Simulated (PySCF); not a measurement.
**C5H10BN2+: a tour of settings**

Aim: see how C5H10BN2+ (`Bc1cn(C)[n+](C)c1`) answers to the choice of functional, basis, grid and SCF options.

Programs: PySCF 2.14.0, with density-fitted response routines of our own. Each step states its level of theory. These are calculated values for one molecule, in the gas phase or a continuum, unless marked as measured. Atoms count from 0, in the outputs and in this text.

**1. The molecule as given**

18 atoms, charge 1, multiplicity 1; geometry from: GFN2-xTB.

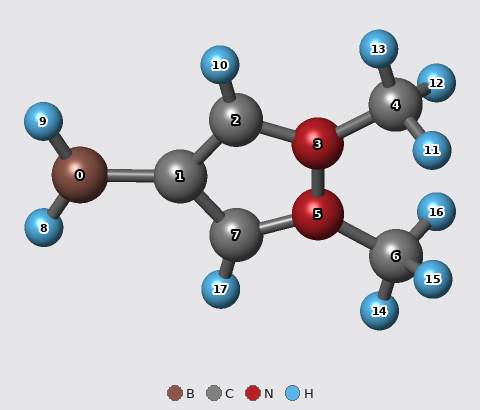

The starting geometry (boron brown, carbon grey, nitrogen red, hydrogen blue), atoms numbered.

**2. Nuclear shieldings: PBE0/pcSseg-1**

The job: settings as JSON, then the geometry in Å.

```
{"job": {"kind": "nmr", "xc": "PBE0", "basis": "pcSseg-1", "pop": true, "scf": {"guess": "huckel"}}, "charge": 1, "multiplicity": 1}
B      3.167954    -0.266950     0.482388
C      1.639697    -0.137136     0.254281
C      0.886704     1.028477     0.082511
N     -0.394021     0.709862    -0.093293
C     -1.513397     1.578946    -0.310468
N     -0.514390    -0.631611    -0.043820
C     -1.772675    -1.301573    -0.195235
C      0.690174    -1.159463     0.163601
H      3.630127    -1.326801     0.606084
H      3.814847     0.698471     0.521202
H      1.221924     2.047360     0.083422
H     -1.984770     1.371454    -1.272933
H     -2.256177     1.460995     0.480516
H     -1.165468     2.609498    -0.309200
H     -1.611624    -2.374320    -0.116574
H     -2.214270    -1.085934    -1.169832
H     -2.471601    -0.995873     0.585410
H      0.838206    -2.219085     0.240283
```

With the program's defaults for keys left out, this is: GIAO PBE0/pcSseg-1 NMR shielding, non-relativistic, gas phase.

The run is started by

```sh
> OMP_NUM_THREADS=1 python probes_run.py task.json out
```

The driver reads the jobs from task.json and runs them one after another.

Log:

```text
final grid: 142952 points
cycle   1  E = -328.5795381352  dE = -2.062e+00  |g| = 2.582e+00  |ddm| = 4.848e+00
cycle   2  E = -328.5800349621  dE = -4.968e-04  |g| = 2.324e+00  |ddm| = 3.927e+00
cycle   3  E = -330.1364097614  dE = -1.556e+00  |g| = 4.459e-01  |ddm| = 2.736e+00
cycle   4  E = -330.1752683365  dE = -3.886e-02  |g| = 2.730e-01  |ddm| = 6.090e-01
cycle   5  E = -330.1893269718  dE = -1.406e-02  |g| = 9.675e-02  |ddm| = 2.296e-01
cycle   6  E = -330.1914154715  dE = -2.088e-03  |g| = 2.032e-02  |ddm| = 7.895e-02
cycle   7  E = -330.1915111521  dE = -9.568e-05  |g| = 4.535e-03  |ddm| = 2.007e-02
cycle   8  E = -330.1915165975  dE = -5.445e-06  |g| = 7.488e-04  |ddm| = 4.261e-03
cycle   9  E = -330.1915167190  dE = -1.215e-07  |g| = 3.432e-04  |ddm| = 8.906e-04
cycle  10  E = -330.1915167467  dE = -2.773e-08  |g| = 4.143e-05  |ddm| = 3.041e-04
cycle  11  E = -330.1915167471  dE = -4.635e-10  |g| = 8.860e-06  |ddm| = 4.977e-05
converged SCF energy = -330.1915167471

GIAO shielding tensors (ppm)
atom      isotropic    diamagn.    paramagn.     s11        s22        s33       span
  0 B       29.098     190.347    -161.249    -38.950     -7.825    134.068    173.018
  1 C       54.188     262.166    -207.978    -13.322      6.769    169.118    182.440
  2 C       31.149     253.735    -222.586    -42.494     15.517    120.423    162.917
  3 N       44.762     333.990    -289.228    -51.184     62.788    122.683    173.867
  4 C      150.896     246.181     -95.285    130.250    136.559    185.879     55.629
  5 N       44.745     334.003    -289.257    -51.218     62.828    122.626    173.844
  6 C      150.911     246.181     -95.270    130.249    136.589    185.895     55.646
  7 C       31.114     253.763    -222.650    -42.572     15.569    120.343    162.915
  8 H       24.208      28.209      -4.001     19.153     25.941     27.529      8.376
  9 H       24.209      28.210      -4.001     19.157     25.942     27.528      8.370
 10 H       23.205      32.480      -9.275     20.049     23.390     26.177      6.128
 11 H       27.558      28.753      -1.195     22.829     25.881     33.964     11.135
 12 H       27.554      28.743      -1.190     22.817     25.907     33.938     11.121
 13 H       27.091      27.918      -0.827     21.884     26.192     33.197     11.313
 14 H       27.095      27.932      -0.837     21.881     26.203     33.201     11.319
 15 H       27.556      28.745      -1.189     22.824     25.898     33.946     11.122
 16 H       27.559      28.754      -1.195     22.830     25.885     33.963     11.133
 17 H       23.205      32.491      -9.286     20.049     23.385     26.181      6.132
```

Run time: 24 s. Hardware: 1 thread of Intel Xeon 6975P-C, shared host; peak memory 0.76 GiB.

The references, computed at this level on geometries of the same kind, shield at (ppm): 1H TMS 31.72, 13C TMS 186.9, 15N NH3 267.7, 11B BF3·OEt2 100.1. Their shielding less the atom's gives the shift. The references are single molecules in the gas phase, so shifts against H2O, NH3, PH3, H3PO4 or CFCl3 are not on the usual liquid scales and can be off by tens of ppm. Atoms listed in one row are averaged.

```tsv
atoms	environment	σ (ppm)	δ (ppm)
C2, C7	aromatic CH next to a ring nitrogen	31.1	155.8
C1	substituted aromatic carbon	54.2	132.7
C4, C6	methyl carbon bonded to N	150.9	36.0
H10, H17	hydrogen on an aromatic CH next to a ring nitrogen	23.20	8.51
H8, H9	hydrogen on a boron bonded to C	24.21	7.51
H11, H12, H13, H14, H15, H16	hydrogen on a methyl carbon bonded to N	27.40	4.31
B0	boron bonded to C, 2 H	29.1	71.0
N3, N5	nitrogen of a delocalised unit	44.8	223.0
```

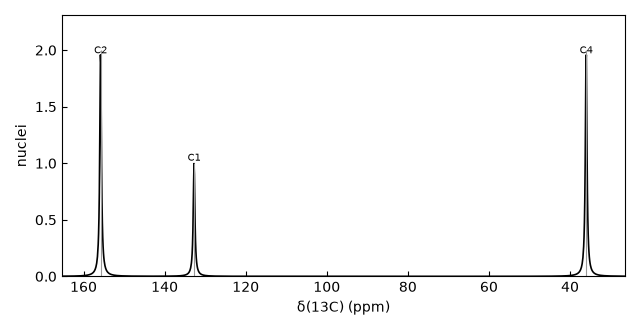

13C lines at the computed shifts, without couplings. Lines are broadened to a width of 0.48 ppm (Lorentzian).

Charges from the same density, by scheme (e):

```tsv
atoms	Mulliken	IAO	Hirshfeld	ESP fit
B0	0.31	0.05	0.17	0.30
C1	-0.54	-0.17	-0.08	0.00
C2, C7	0.37	0.01	0.07	-0.23
N3, N5	-0.40	0.06	0.09	0.24
C4, C6	-0.05	-0.33	-0.03	-0.42
```

ESP fit charges:

B0 0.30; C1 0.00; C2 -0.24; N3 0.24; C4 -0.42; N5 0.23; C6 -0.43; C7 -0.23; H8 -0.08; H9 -0.08; H10 0.25; H11 0.19; H12 0.19; H13 0.22; H14 0.22; H15 0.19; H16 0.19; H17 0.25

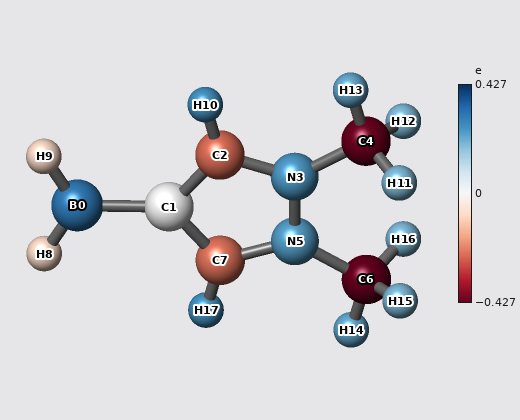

ESP fit charges, as colours on the atoms.

Mayer bond orders: B0–C1 0.97, C1–C2 1.37, C2–N3 1.24, N3–C4 0.90, N3–N5 1.10, N5–C6 0.90, N5–C7 1.24, C7–C1 1.37.

Ring of atoms C1, C2, N3, N5, C7: NICS(0) -12.5, NICS(1) -11.0, NICS(1)zz -26.9 ppm (means of both faces).

The fields below are evaluated on a grid from the run's orbitals.

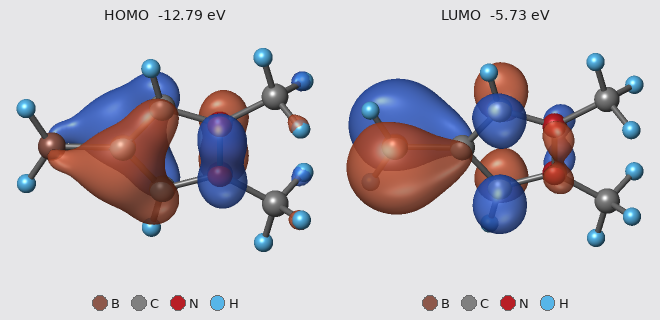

Frontier orbitals at PBE0/pcSseg-1; each surface holds 70 % of the orbital's density, blue and red mark the sign.

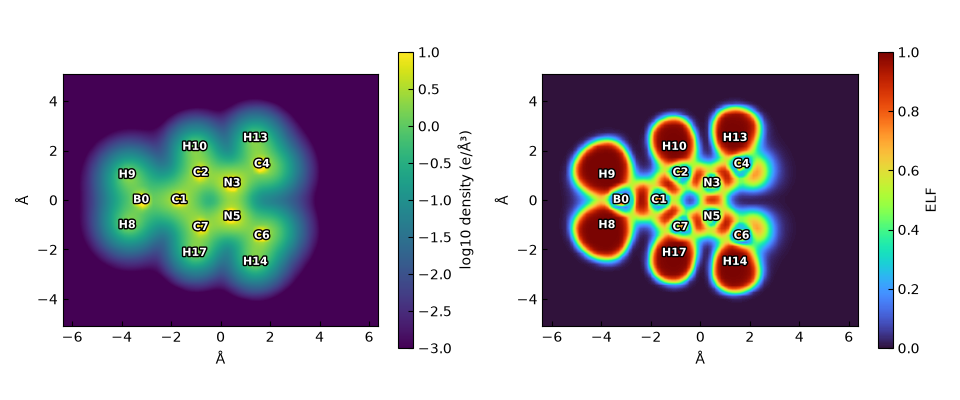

Density (left) and ELF (right) in a plane through or near 14 of the atoms.

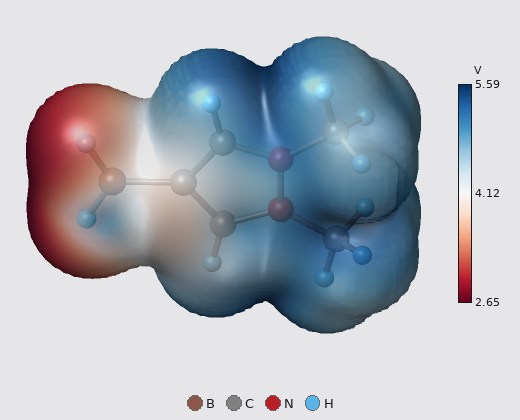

Electrostatic potential on the surface of density 0.002 e/bohr³; red is low, blue high. It runs from 2.65 to 5.59 V.

**3. Ultraviolet spectrum: PBE0/def2-SVPD**

The job, as its differences from that of step 2:

```diff
@@ -1,2 +1,2 @@
-{"job": {"kind": "nmr", "xc": "PBE0", "basis": "pcSseg-1", "pop": true, "scf": {"guess": "huckel"}}, "charge": 1, "multiplicity": 1}
+{"job": {"kind": "uv", "xc": "PBE0", "basis": "def2-SVPD", "nstates": 12, "ntriplets": 5, "tda": false, "scf": {"damp": 0.2, "conv": 1e-11}}, "charge": 1, "multiplicity": 1}
 B      3.167954    -0.266950     0.482388
```

With the program's defaults for keys left out, this is: TDDFT PBE0/def2-SVPD, vertical, gas phase, core orbitals frozen in the response.

Log:

```text
damping 0.20 in the first 6 cycles
final grid: 142952 points
cycle   1  E = -329.9082481687  dE =  1.608e+00  |g| = 6.292e-01  |ddm| = 7.541e+00
cycle   2  E = -329.8392220978  dE =  6.903e-02  |g| = 8.652e-01  |ddm| = 2.145e+00
cycle   3  E = -329.6482314625  dE =  1.910e-01  |g| = 1.235e+00  |ddm| = 2.508e+00
cycle   4  E = -329.3484001093  dE =  2.998e-01  |g| = 1.705e+00  |ddm| = 3.474e+00
cycle   5  E = -328.3921343932  dE =  9.563e-01  |g| = 2.540e+00  |ddm| = 4.912e+00
cycle   6  E = -312.1028941162  dE =  1.629e+01  |g| = 7.733e+00  |ddm| = 1.658e+01
cycle   7  E = -172.1359543036  dE =  1.400e+02  |g| = 1.587e+01  |ddm| = 2.866e+02
cycle   8  E = -318.4234230733  dE = -1.463e+02  |g| = 5.495e+00  |ddm| = 2.833e+02
cycle   9  E = -326.7016859302  dE = -8.278e+00  |g| = 3.989e+00  |ddm| = 3.199e+01
cycle  10  E = -329.2395463473  dE = -2.538e+00  |g| = 1.716e+00  |ddm| = 6.500e+00
cycle  11  E = -329.8071091554  dE = -5.676e-01  |g| = 9.633e-01  |ddm| = 2.480e+00
cycle  12  E = -329.9928079007  dE = -1.857e-01  |g| = 2.803e-01  |ddm| = 1.428e+00
cycle  13  E = -330.0084979492  dE = -1.569e-02  |g| = 1.328e-01  |ddm| = 5.871e-01
cycle  14  E = -330.0130308439  dE = -4.533e-03  |g| = 2.498e-02  |ddm| = 2.657e-01
cycle  15  E = -330.0131765715  dE = -1.457e-04  |g| = 1.169e-02  |ddm| = 7.203e-02
cycle  16  E = -330.0132028275  dE = -2.626e-05  |g| = 5.489e-03  |ddm| = 2.476e-02
cycle  17  E = -330.0132097158  dE = -6.888e-06  |g| = 1.159e-03  |ddm| = 9.259e-03
cycle  18  E = -330.0132099991  dE = -2.833e-07  |g| = 4.374e-04  |ddm| = 1.749e-03
cycle  19  E = -330.0132100396  dE = -4.046e-08  |g| = 1.003e-04  |ddm| = 6.218e-04
cycle  20  E = -330.0132100408  dE = -1.277e-09  |g| = 6.893e-05  |ddm| = 2.877e-04
cycle  21  E = -330.0132100422  dE = -1.327e-09  |g| = 5.702e-06  |ddm| = 1.477e-04
cycle  22  E = -330.0132100422  dE = -7.731e-12  |g| = 2.674e-06  |ddm| = 1.447e-05
converged SCF energy = -330.0132100422

Static polarisability (au): isotropic 81.261, principal 52.312 82.841 108.631

Singlet excitations
state   eV       nm        f      main configurations
  1   5.6628    218.9   0.00003   H-2->L 0.99
  2   6.1037    203.1   0.04531   H->L+1 0.58, H-1->L 0.41
  3   6.1860    200.4   0.22993   H->L 0.94
  4   6.5415    189.5   0.00488   H-3->L 0.96
  5   6.5947    188.0   0.00153   H-2->L+1 0.96
  6   6.8307    181.5   0.13926   H-1->L 0.58, H->L+1 0.39
  7   7.1503    173.4   0.48450   H-1->L+1 0.91
  8   7.2225    171.7   0.00025   H-3->L+1 0.99
  9   8.1581    152.0   0.03790   H->L+2 0.98
 10   8.4594    146.6   0.00001   H-1->L+2 0.98
 11   8.8523    140.1   0.00000   H-4->L 0.80, H-7->L 0.11
 12   8.8982    139.3   0.00229   H-4->L+1 0.93

Triplet excitations (Tamm-Dancoff, eV): 4.6525 4.8482 4.9824 5.0445 5.7033
```

Wall time 53 s (1 thread of Intel Xeon 6975P-C, shared host); peak memory 1 GiB.

Frontier orbitals and where they lie:

```tsv
orbital	eV	atoms
HOMO−3	-14.17	B0 40 %, C1 24 %, H8 13 %
HOMO−2	-13.31	B0 44 %, H9 22 %, H8 22 %
HOMO−1	-13.24	N3 22 %, N5 21 %, C7 16 %
HOMO	-12.79	C1 34 %, C2 13 %, C7 13 %
LUMO	-5.77	B0 40 %, C1 17 %, C2 10 %
LUMO+1	-5.61	C7 20 %, C2 20 %, N5 19 %
LUMO+2	-3.53	C4 18 %, C6 18 %, C7 7 %
```

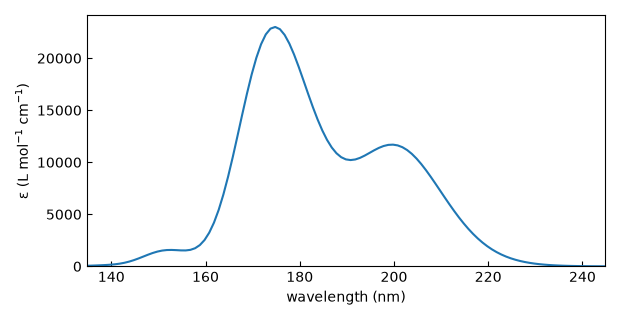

Absorption spectrum: each of the 12 states is a Gaussian band of 0.4 eV half-width at 1/e. Beyond the last state computed it falls off for lack of states.

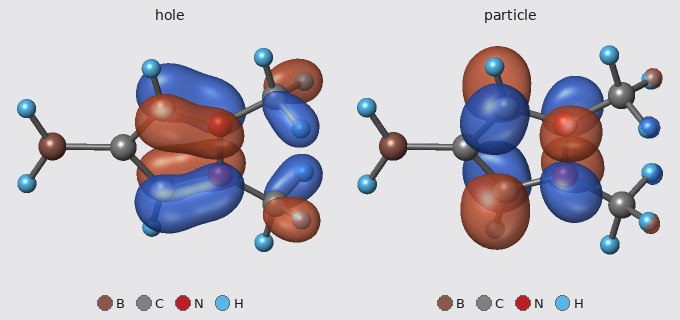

Leading natural transition orbitals of singlet state 7: the electron leaves the hole (left) for the particle orbital (right).

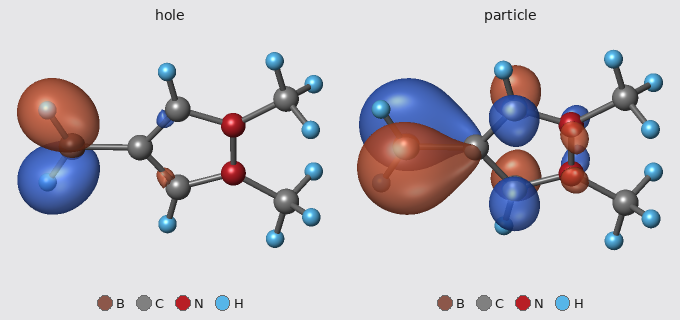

Leading natural transition orbitals of singlet state 1: the electron leaves the hole (left) for the particle orbital (right).

Ground-state properties from the same run:

```tsv
property	computed
polarisability (Å³)	12.04
HOMO–LUMO gap (eV)	7.02
−ε(HOMO) (eV)	12.79
```

**4. NMR shieldings: PBE0/pcSseg-1 in dichloromethane**

The job, as its differences from that of step 3:

```diff
@@ -1,2 +1,2 @@
-{"job": {"kind": "uv", "xc": "PBE0", "basis": "def2-SVPD", "nstates": 12, "ntriplets": 5, "tda": false, "scf": {"damp": 0.2, "conv": 1e-11}}, "charge": 1, "multiplicity": 1}
+{"job": {"kind": "nmr", "xc": "PBE0", "basis": "pcSseg-1", "solvent": "dichloromethane", "pop": false, "scf": {"guess": "huckel"}}, "charge": 1, "multiplicity": 1}
 B      3.167954    -0.266950     0.482388
```

Level: GIAO PBE0/pcSseg-1 NMR shielding, non-relativistic, IEF-PCM dichloromethane.

Log:

```text
final grid: 142952 points
cycle   1  E = -328.7892535262  dE = -2.130e+00  |g| = 2.506e+00  |ddm| = 4.696e+00
cycle   2  E = -329.0409082339  dE = -2.517e-01  |g| = 2.046e+00  |ddm| = 3.372e+00
cycle   3  E = -330.2477781250  dE = -1.207e+00  |g| = 2.667e-01  |ddm| = 2.081e+00
cycle   4  E = -330.2648313217  dE = -1.705e-02  |g| = 1.380e-01  |ddm| = 3.512e-01
cycle   5  E = -330.2690551855  dE = -4.224e-03  |g| = 4.835e-02  |ddm| = 1.232e-01
cycle   6  E = -330.2695191040  dE = -4.639e-04  |g| = 1.393e-02  |ddm| = 3.935e-02
cycle   7  E = -330.2695613768  dE = -4.227e-05  |g| = 3.684e-03  |ddm| = 1.217e-02
cycle   8  E = -330.2695646826  dE = -3.306e-06  |g| = 4.789e-04  |ddm| = 2.848e-03
cycle   9  E = -330.2695647311  dE = -4.849e-08  |g| = 2.233e-04  |ddm| = 5.610e-04
cycle  10  E = -330.2695647426  dE = -1.150e-08  |g| = 2.112e-05  |ddm| = 1.902e-04
cycle  11  E = -330.2695647428  dE = -1.239e-10  |g| = 4.612e-06  |ddm| = 2.664e-05
converged SCF energy = -330.2695647428

GIAO shielding tensors (ppm)
atom      isotropic    diamagn.    paramagn.     s11        s22        s33       span
  0 B       31.610     190.265    -158.655    -26.713    -11.950    133.494    160.207
  1 C       56.033     262.319    -206.287    -13.419     10.291    171.226    184.645
  2 C       30.736     252.171    -221.435    -40.534     11.390    121.351    161.885
  3 N       37.823     333.199    -295.376    -59.634     51.341    121.762    181.396
  4 C      150.700     245.837     -95.138    129.385    136.541    186.174     56.789
  5 N       37.801     333.203    -295.403    -59.662     51.376    121.688    181.350
  6 C      150.718     245.837     -95.119    129.388    136.571    186.194     56.806
  7 C       30.694     252.182    -221.488    -40.623     11.425    121.279    161.902
  8 H       24.490      29.105      -4.615     19.237     26.415     27.818      8.581
  9 H       24.492      29.106      -4.614     19.240     26.418     27.817      8.577
 10 H       23.027      32.196      -9.168     19.705     23.393     25.983      6.278
 11 H       27.434      28.516      -1.082     22.701     25.807     33.795     11.093
 12 H       27.431      28.508      -1.076     22.690     25.834     33.770     11.080
 13 H       27.018      27.740      -0.722     21.791     26.185     33.078     11.287
 14 H       27.019      27.753      -0.734     21.785     26.193     33.078     11.293
 15 H       27.435      28.510      -1.075     22.699     25.826     33.780     11.081
 16 H       27.436      28.516      -1.081     22.702     25.811     33.794     11.092
 17 H       23.026      32.208      -9.182     19.704     23.388     25.986      6.282
```

Run time: 18 s. Hardware: 1 thread of Intel Xeon 6975P-C, shared host; peak memory 0.99 GiB.

This run: δ C2 157.0, C1 131.7, C4 37.0, B0 69.1, H10 8.67, H8 7.20 ppm (means over like atoms).

(Continued in part 2 of 2.)
